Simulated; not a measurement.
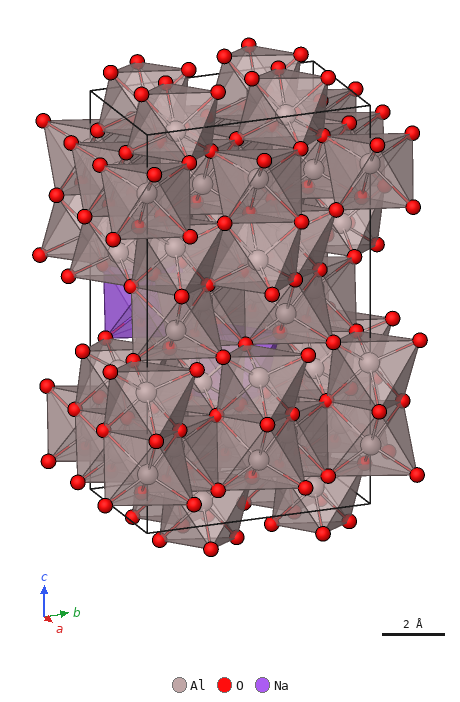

The input geometry (polyhedral view of the cell of the calculation, seen slightly off an axis; polyhedra are completed across the faces of the cell). An atom can appear more than once, as a periodic image.

**Run report: Al₄₆Na₂O₇₂, geometry relaxation (part 1 of 3)**

- system: Al₄₆Na₂O₇₂ (defect cell, 120 atoms in the cell)
- method: DFT, PBEsol, PAW, plane waves

## Log
```
Pseudopotentials: kind: paw
Functional definition: PBEsol
  exchange = pbesol_x
  correlation = pbesol_c
Crystal: 120 atoms, lattice volume = 1027.400 Å³
Basis set: ecut = 420 eV, 20023 PW (Γ), exchange–correlation on 128×128×180 points (8 copies of the dense FFT grid, shifted against one another)
Bands: 414, of which v1, the nominal top of the filled ones, is band 294 counted from 1 (293 counted from 0)
Symmetry: 1 space group operations
k-points: 1
Non-local potential: Al, projectors of the file, l = 0: 2, l = 1: 2, l = 2: 1
Non-local potential: O, projectors of the file, l = 0: 2, l = 1: 2, l = 2: 1
Non-local potential: Na, projectors of the file, l = 0: 3, l = 1: 2, l = 2: 1
PAW form: soft (Blöchl's): semilocal exchange-correlation on the pseudo side does not see the compensation charge
PAW frozen core: Al, regenerated for the run's functional, and the local potential with it (the file was generated under x = pbe(κ = 0.804, μ = 0.2195149727645171), c = pbe(β = 0.06672455060314922))
PAW frozen core: O, regenerated for the run's functional, and the local potential with it (the file was generated under x = pbe(κ = 0.804, μ = 0.2195149727645171), c = pbe(β = 0.06672455060314922))
PAW frozen core: Na, regenerated for the run's functional, and the local potential with it (the file was generated under x = pbe(κ = 0.804, μ = 0.2195149727645171), c = pbe(β = 0.06672455060314922))
PAW one-centre angular grid: Al, 110 points (default); XC on 64 Gauss nodes
PAW one-centre angular grid: O, 110 points (default); XC on 64 Gauss nodes
PAW one-centre angular grid: Na, 110 points (default); XC on 64 Gauss nodes
Initial density: superposition of atomic densities (neutral atoms: chi_scale 0, normalization atom), corrected by the library's trained network
Initial wavefunctions: pseudopotential atomic-orbital guess
Functional: x = pbesol(κ = 0.804, μ = 0.12345679012345678), c = pbesol(β = 0.046)
SCF iter   1: F=—  HF=-67627.510139 eV  |F-HF|=—  |Δ(HF+E_count)|=         —  Δρ=3.23e-2  dr2=1.78e1  ethr=1.77e-3  ⟨swp⟩=6.0  Hψ=1858  notcnv=0  defer=96
preconditioner: auto → Resta (q_TF=auto, 2.486 Å⁻¹)  ε∞=3.6  [insulator: Δε(μ)=0.074 eV  Ē_g=17.261 eV  σ=0.010 eV  W_gap=0.95  n_scr=286 (ndim 8)  ℏωp=28.0 eV  f_vac=0.000  D(μ)=9.48/eV (n_scr^D=34)  ε∞_Penn≈3.6]
SCF iter   2: F=—  HF=-67625.997608 eV  |F-HF|=—  |Δ(HF+E_count)|=    1.51e0  Δρ=2.63e-2  dr2=8.57e0  ethr=1.77e-3  ⟨swp⟩=2.0  Hψ=491  notcnv=0  defer=114
SCF iter   3: F=—  HF=-67625.602614 eV  |F-HF|=—  |Δ(HF+E_count)|=   3.95e-1  Δρ=1.19e-2  dr2=2.34e0  ethr=1.46e-3  ⟨swp⟩=1.0  Hψ=477  notcnv=0  defer=114
SCF iter   4: F=—  HF=-67625.434607 eV  |F-HF|=—  |Δ(HF+E_count)|=   1.68e-1  Δρ=7.81e-3  dr2=7.74e-1  ethr=3.99e-4  ⟨swp⟩=2.0  Hψ=304  notcnv=0  defer=114
SCF iter   5: F=—  HF=-67625.372387 eV  |F-HF|=—  |Δ(HF+E_count)|=   6.22e-2  Δρ=5.76e-3  dr2=3.69e-1  ethr=1.32e-4  ⟨swp⟩=1.0  Hψ=477  notcnv=0  defer=114
SCF iter   6: F=—  HF=-67625.353476 eV  |F-HF|=—  |Δ(HF+E_count)|=   1.89e-2  Δρ=2.80e-3  dr2=1.23e-1  ethr=6.27e-5  ⟨swp⟩=2.0  Hψ=304  notcnv=0  defer=114
SCF iter   7: F=—  HF=-67625.348049 eV  |F-HF|=—  |Δ(HF+E_count)|=   5.43e-3  Δρ=2.19e-3  dr2=6.03e-2  ethr=2.10e-5  ⟨swp⟩=2.0  Hψ=304  notcnv=0  defer=114
SCF iter   8: F=—  HF=-67625.346563 eV  |F-HF|=—  |Δ(HF+E_count)|=   1.49e-3  Δρ=9.54e-4  dr2=1.15e-2  ethr=1.03e-5  ⟨swp⟩=2.0  Hψ=304  notcnv=0  defer=114
SCF iter   9: F=—  HF=-67625.347176 eV  |F-HF|=—  |Δ(HF+E_count)|=   6.13e-4  Δρ=4.81e-4  dr2=3.18e-3  ethr=1.95e-6  ⟨swp⟩=1.0  Hψ=414  notcnv=0  defer=114
SCF iter  10: F=—  HF=-67625.347001 eV  |F-HF|=—  |Δ(HF+E_count)|=   1.75e-4  Δρ=2.24e-4  dr2=6.14e-4  ethr=5.41e-7  ⟨swp⟩=1.0  Hψ=300  notcnv=0  defer=114
SCF iter  11: F=—  HF=-67625.346968 eV  |F-HF|=—  |Δ(HF+E_count)|=   3.27e-5  Δρ=1.33e-4  dr2=1.85e-4  ethr=1.04e-7  ⟨swp⟩=1.0  Hψ=300  notcnv=0  defer=114
SCF iter  12: F=—  HF=-67625.346960 eV  |F-HF|=—  |Δ(HF+E_count)|=   7.66e-6  Δρ=7.03e-5  dr2=7.13e-5  ethr=3.15e-8  ⟨swp⟩=1.0  Hψ=300  notcnv=0  defer=114
SCF iter  13: F=-67625.346953 eV  HF=-67625.346958 eV  |F-HF|=5.03e-6  |Δ(HF+E_count)|=   2.25e-6  Δρ=3.18e-5  dr2=6.51e-6  ethr=3.83e-9  ⟨swp⟩=20.0  Hψ=2495  notcnv=0
SCF 1 converged in 13 iterations: F = -67625.346953 eV  dr2 = 6.51e-6
  greatest PAW one-centre occupation: 1.004 electrons in one spin orbital (limit 2), on the Na atom at site 119 (counted from 0), in its partial waves of l = 1
relax step   1: F+E_penalty+E_count = -67625.34695314 eV  Δ(F+E_penalty+E_count) = +0.000e0 eV  max|allowed force component| = 4.402e0 eV/Å  Δτ_max = 0.0000 Å  (13 SCF iters, dr2 threshold 2.25e-5 eV, accepted)
Initial density: handed on by an earlier stage of this run
Initial wavefunctions: those handed on with the density
iter 1 solved again at ethr=5.45e-4 eV; its pass at ethr=3.10e-3 eV (dr2=3.20e0 eV) is discarded
SCF iter   1: F=—  HF=-67628.715326 eV  |F-HF|=—  |Δ(HF+E_count)|=         —  Δρ=1.55e-2  dr2=3.25e0  ethr=5.45e-4  ⟨swp⟩=1.0  Hψ=1257  notcnv=0  defer=114
preconditioner: auto → Resta (q_TF=auto, 2.486 Å⁻¹)  ε∞=3.6  [insulator: Δε(μ)=0.064 eV  Ē_g=17.518 eV  σ=0.010 eV  W_gap=0.92  n_scr=286 (ndim 8)  ℏωp=28.0 eV  f_vac=0.000  D(μ)=15.45/eV (n_scr^D=96)  ε∞_Penn≈3.6]
SCF iter   2: F=—  HF=-67628.583943 eV  |F-HF|=—  |Δ(HF+E_count)|=   1.31e-1  Δρ=1.40e-2  dr2=2.42e0  ethr=5.45e-4  ⟨swp⟩=1.0  Hψ=300  notcnv=0  defer=114
SCF iter   3: F=—  HF=-67628.519219 eV  |F-HF|=—  |Δ(HF+E_count)|=   6.47e-2  Δρ=4.86e-3  dr2=2.89e-1  ethr=4.11e-4  ⟨swp⟩=1.0  Hψ=300  notcnv=0  defer=114
SCF iter   4: F=—  HF=-67628.501326 eV  |F-HF|=—  |Δ(HF+E_count)|=   1.79e-2  Δρ=3.20e-3  dr2=1.21e-1  ethr=4.92e-5  ⟨swp⟩=2.0  Hψ=303  notcnv=0  defer=114
relax step   2: F+E_penalty+E_count = -67628.49573483 eV  Δ(F+E_penalty+E_count) = -3.149e0 eV  max|allowed force component| = 3.097e0 eV/Å  Δτ_max = 0.1106 Å  (10 SCF iters, dr2 threshold 1.00e-4 eV, accepted)
preconditioner: auto → Resta (q_TF=auto, 2.486 Å⁻¹)  ε∞=3.5  [insulator: Δε(μ)=0.042 eV  Ē_g=17.590 eV  σ=0.010 eV  W_gap=0.78  n_scr=286 (ndim 8)  ℏωp=28.0 eV  f_vac=0.000  D(μ)=40.63/eV (n_scr^D=304)  ε∞_Penn≈3.5]
relax step   3: F+E_penalty+E_count = -67630.75656544 eV  Δ(F+E_penalty+E_count) = -2.261e0 eV  max|allowed force component| = 5.336e-1 eV/Å  Δτ_max = 0.2000 Å  (12 SCF iters, dr2 threshold 1.00e-4 eV, accepted)
preconditioner: auto → Resta (q_TF=auto, 2.486 Å⁻¹)  ε∞=3.5  [insulator: Δε(μ)=0.039 eV  Ē_g=17.584 eV  σ=0.010 eV  W_gap=0.75  n_scr=286 (ndim 8)  ℏωp=28.0 eV  f_vac=0.000  D(μ)=43.93/eV (n_scr^D=352)  ε∞_Penn≈3.5]
relax step   4: F+E_penalty+E_count = -67630.75933468 eV  Δ(F+E_penalty+E_count) = -2.769e-3 eV  max|allowed force component| = 5.887e-1 eV/Å  Δτ_max = 0.2000 Å  (11 SCF iters, dr2 threshold 1.78e-5 eV, accepted)
preconditioner: auto → Resta (q_TF=auto, 2.486 Å⁻¹)  ε∞=3.5  [insulator: Δε(μ)=0.032 eV  Ē_g=17.595 eV  σ=0.010 eV  W_gap=0.66  n_scr=286 (ndim 8)  ℏωp=28.0 eV  f_vac=0.000  D(μ)=61.23/eV (n_scr^D=600)  ε∞_Penn≈3.5]
relax step   5: F+E_penalty+E_count = -67630.92777130 eV  Δ(F+E_penalty+E_count) = -1.684e-1 eV  max|allowed force component| = 2.065e-1 eV/Å  Δτ_max = 0.1092 Å  (10 SCF iters, dr2 threshold 2.17e-5 eV, accepted)
preconditioner: auto → Resta (q_TF=auto, 2.486 Å⁻¹)  ε∞=3.5  [insulator: Δε(μ)=0.045 eV  Ē_g=17.578 eV  σ=0.010 eV  W_gap=0.81  n_scr=286 (ndim 8)  ℏωp=28.0 eV  f_vac=0.000  D(μ)=37.48/eV (n_scr^D=298)  ε∞_Penn≈3.5]
SCF iter   5: F=—  HF=-67630.953840 eV  |F-HF|=—  |Δ(HF+E_count)|=   1.27e-3  Δρ=1.81e-4  dr2=5.04e-4  ethr=2.02e-7  ⟨swp⟩=1.0  Hψ=303  notcnv=0  defer=111
SCF iter   6: F=—  HF=-67630.953823 eV  |F-HF|=—  |Δ(HF+E_count)|=   1.72e-5  Δρ=1.02e-4  dr2=1.98e-4  ethr=8.57e-8  ⟨swp⟩=1.0  Hψ=303  notcnv=0  defer=111
SCF iter   7: F=—  HF=-67630.953817 eV  |F-HF|=—  |Δ(HF+E_count)|=   6.45e-6  Δρ=4.05e-5  dr2=2.68e-5  ethr=3.36e-8  ⟨swp⟩=1.0  Hψ=303  notcnv=0  defer=111
SCF iter   8: F=—  HF=-67630.953816 eV  |F-HF|=—  |Δ(HF+E_count)|=   8.56e-7  Δρ=2.66e-5  dr2=1.07e-5  ethr=4.56e-9  ⟨swp⟩=1.0  Hψ=303  notcnv=0  defer=111
SCF iter   9: F=-67630.953814 eV  HF=-67630.953816 eV  |F-HF|=1.25e-6  |Δ(HF+E_count)|=   3.10e-7  Δρ=8.71e-6  dr2=1.35e-6  ethr=8.92e-10  ⟨swp⟩=14.0  Hψ=2030  notcnv=0
SCF 6 converged in 9 iterations: F = -67630.953814 eV  dr2 = 1.35e-6
  greatest PAW one-centre occupation: 1.000 electrons in one spin orbital (limit 2), on the Na atom at site 118 (counted from 0), in its partial waves of l = 1
relax step   6: F+E_penalty+E_count = -67630.95381438 eV  Δ(F+E_penalty+E_count) = -2.604e-2 eV  max|allowed force component| = 4.784e-2 eV/Å  Δτ_max = 0.0140 Å  (9 SCF iters, dr2 threshold 5.25e-6 eV, accepted)
SCF iter   1: F=—  HF=-67630.954085 eV  |F-HF|=—  |Δ(HF+E_count)|=         —  Δρ=1.06e-3  dr2=1.96e-2  ethr=1.14e-5  ⟨swp⟩=2.0  Hψ=629  notcnv=0  defer=111
preconditioner: auto → Resta (q_TF=auto, 2.486 Å⁻¹)  ε∞=3.5  [insulator: Δε(μ)=0.046 eV  Ē_g=17.577 eV  σ=0.010 eV  W_gap=0.81  n_scr=286 (ndim 8)  ℏωp=28.0 eV  f_vac=0.000  D(μ)=35.87/eV (n_scr^D=286)  ε∞_Penn≈3.5]
SCF iter   2: F=—  HF=-67630.953108 eV  |F-HF|=—  |Δ(HF+E_count)|=   9.77e-4  Δρ=5.12e-4  dr2=2.47e-3  ethr=3.34e-6  ⟨swp⟩=1.0  Hψ=477  notcnv=0  defer=111
SCF iter   3: F=—  HF=-67630.953918 eV  |F-HF|=—  |Δ(HF+E_count)|=   8.10e-4  Δρ=4.36e-4  dr2=3.00e-3  ethr=4.20e-7  ⟨swp⟩=1.0  Hψ=303  notcnv=0  defer=111
SCF iter   4: F=—  HF=-67630.954451 eV  |F-HF|=—  |Δ(HF+E_count)|=   5.34e-4  Δρ=1.10e-4  dr2=2.11e-4  ethr=4.20e-7  ⟨swp⟩=1.0  Hψ=303  notcnv=0  defer=111
SCF iter   5: F=—  HF=-67630.952813 eV  |F-HF|=—  |Δ(HF+E_count)|=   1.64e-3  Δρ=9.66e-5  dr2=1.56e-4  ethr=3.59e-8  ⟨swp⟩=1.0  Hψ=303  notcnv=0  defer=111
SCF iter   6: F=—  HF=-67630.952798 eV  |F-HF|=—  |Δ(HF+E_count)|=   1.51e-5  Δρ=5.50e-5  dr2=6.24e-5  ethr=2.65e-8  ⟨swp⟩=1.0  Hψ=303  notcnv=0  defer=111
SCF iter   7: F=—  HF=-67630.955725 eV  |F-HF|=—  |Δ(HF+E_count)|=   2.93e-3  Δρ=2.52e-5  dr2=1.22e-5  ethr=1.06e-8  ⟨swp⟩=1.0  Hψ=303  notcnv=0  defer=111
SCF iter   8: F=—  HF=-67630.955725 eV  |F-HF|=—  |Δ(HF+E_count)|=   2.92e-7  Δρ=1.45e-5  dr2=3.85e-6  ethr=2.07e-9  ⟨swp⟩=1.0  Hψ=303  notcnv=0  defer=111
SCF iter   9: F=—  HF=-67630.955725 eV  |F-HF|=—  |Δ(HF+E_count)|=   1.07e-7  Δρ=5.95e-6  dr2=6.09e-7  ethr=6.55e-10  ⟨swp⟩=1.0  Hψ=303  notcnv=0  defer=111
SCF iter  10: F=—  HF=-67630.955725 eV  |F-HF|=—  |Δ(HF+E_count)|=   1.70e-8  Δρ=3.17e-6  dr2=1.49e-7  ethr=1.04e-10  ⟨swp⟩=1.0  Hψ=303  notcnv=0  defer=111
SCF iter  11: F=-67630.955725 eV  HF=-67630.955725 eV  |F-HF|=2.64e-8  |Δ(HF+E_count)|=   5.03e-9  Δρ=1.41e-6  dr2=2.86e-8  ethr=1.70e-11  ⟨swp⟩=11.0  Hψ=1557  notcnv=0
SCF 7 converged in 11 iterations: F = -67630.955725 eV  dr2 = 2.86e-8
relax step   7: F+E_penalty+E_count = -67630.95572466 eV  Δ(F+E_penalty+E_count) = -1.910e-3 eV  max|allowed force component| = 2.857e-2 eV/Å  Δτ_max = 0.0044 Å  (11 SCF iters, accepted)
```

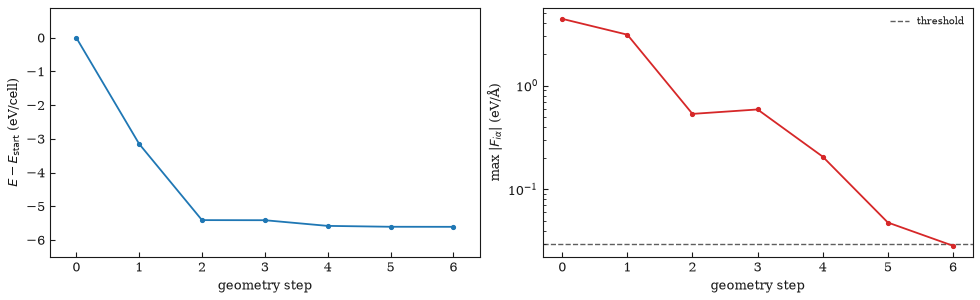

Progress of the relaxation, step by step (the first geometry is step 0 here and step 1 in the log).

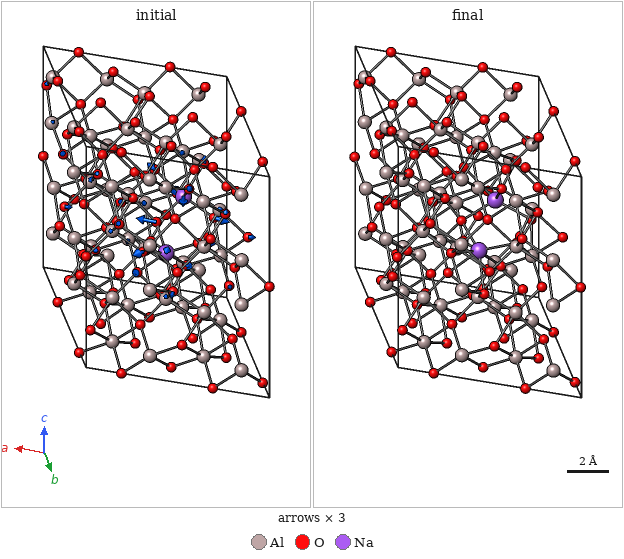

Before (left) and after (right) the relaxation, at one scale (ball-and-stick view of the cell of the calculation (origin shifted), seen at an oblique angle). The blue arrows give the displacements, magnified 3 times. After 6 geometry steps the energy has fallen by 5.609 eV per cell of the calculation. Largest force component: 4.4 eV/Å at the start, 0.029 eV/Å at the end. The atom that moves furthest is O77 (0.36 Å). By element the largest moves are O 0.36 Å, Na 0.21 Å, Al 0.11 Å. The cell doesn't change. Among the contacts that change: O91–Na120 1.987 → 2.316 Å, O67–Na120 1.935 → 2.226 Å, O50–Na119 2.035 → 2.298 Å, O95–Na120 1.968 → 2.225 Å. Among the angles that change: Na119–O77–Na120 118.7° → 97.7°, Al11–O77–Al15 84.3° → 102.6°, O71–Na120–O77 101.0° → 117.7°. (Atoms are counted from 1 in the order of the input.)

```
SCF converged after 11 iterations
Free energy (F): -67630.955725 eV
Harris-Foulkes:  -67630.955725 eV  (|F-HF|=2.64e-8)
Internal energy: -67630.942210 eV  (E = F + TS)
E sigma→0 (E₀):  -67630.948967 eV
Entropy (-TS):   -0.013515 eV (-0.113 meV/atom)
Fermi energy:    7.577155 eV
--- Per-component energies (eV) ---
  E_band       = 328.018166
  E_kinetic    = 14335.041941
  E_local      = -26090.619680  (includes V_loc(G=0)·N_el)
  E_nonlocal   = 4143.972314
  E_hartree    = 9577.064976
  E_xc         = -7266.029538
  E_vxc        = -8348.987163  (∫ρ·V_xc dr)
  E_paw        = -32439.110188  (= ΣΔE_a)
  E_vpaw       = -2865.699477  (= ΣTr[D̂ρ^β])
  E_aug_tail   = 0.181663  (compensation charges beyond the density's cutoff)
  E_ewald      = -29894.974210
  E_core_change = 3.530512  (= ΣΔE_core)
  E_smearing   = -0.013515  (= −TS)
  E_closure    = 0.000000  (closes the sum)
  Σ components = -67630.955725   (vs F -67630.955725, Δ=0.00e0)
```

Cost: the PBEsol relaxation behind this (120 atoms in its input) took 19 s of wall time on one NVIDIA H100 GPU, with 4 threads of AMD EPYC 7R13. The command was `dft run in.yaml --threads 4 --pin off --max-ram 42750MiB --runs-dir r --events-out ev --progress --plain --backend cuda --devices 0, --max-vram 37GiB`. The host was shared with other jobs. The program was a development build.
